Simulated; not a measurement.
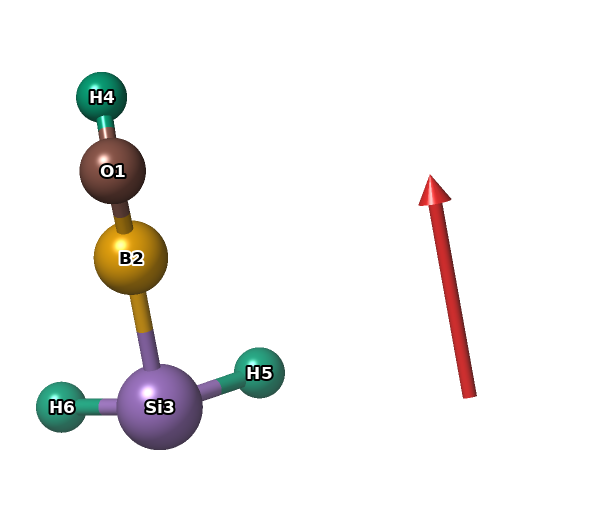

The arrow beside the molecule shows the direction of the dipole moment, from the negative to the positive end (its length means nothing). Computed geometry: PBE0-D4/def2-TZVP optimisation. No frequency run is at hand to confirm it as a minimum. Method: RKS PBE0-D4/def2-TZVP.

Q: Estimate the dipole moment.

A: 4.01 D; it points from the side of Si3, H5, H6 to the side of H4 (the outermost atoms at the two ends).

Run time: the PBE0-D4/def2-TZVP run behind this (6 atoms in its input) took 10 s of wall time on 2 threads of AMD EPYC 7B13. The host was shared with other jobs. The program was a development build.
